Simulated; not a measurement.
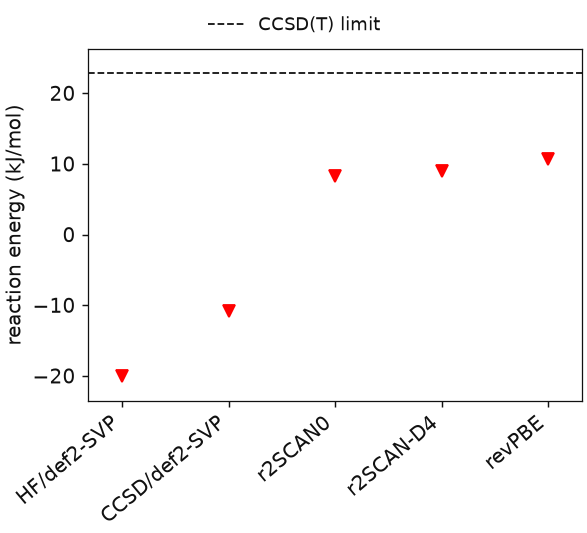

Electronic reaction energy of C₄H₃BrS (Brc1ccsc1) + H₂O (O) → C₄H₄OS (Oc1ccsc1) + HBr (Br) (SMILES in brackets) at several levels (functionals in def2-TZVPP unless a basis is named), isolated molecules at PBE0-D4 triple-zeta geometries, minima by their frequencies, no zero-point or thermal terms. The line is frozen-core CCSD(T) at the basis limit (MP2 extrapolated from triple and quadruple zeta, plus CCSD(T) less MP2 in a smaller set). No dispersion term is added to r2SCAN0 and revPBE. The distance of HF/def2-SVP and CCSD/def2-SVP to the limit includes basis error.

Question: Which level comes closest to the line (CCSD(T) limit), and which misses most?

Answer: Closest revPBE (10.7 kJ/mol), against 22.8 kJ/mol; farthest HF/def2-SVP (−20.1 kJ/mol).

Question: What do zero-point energy and temperature add?

Answer: Zero-point change −3.0 kJ/mol; at 298.15 K and 1 bar the CCSD(T) limit plus thermal terms gives an enthalpy of reaction of 18.3 and a free energy of 20.6 kJ/mol (harmonic PBE0-D4 modes, ideal gas).

Caveats: no scalar relativity up to krypton; outer-core shells are correlated without core-valence functions, which makes the correlated values less sure.
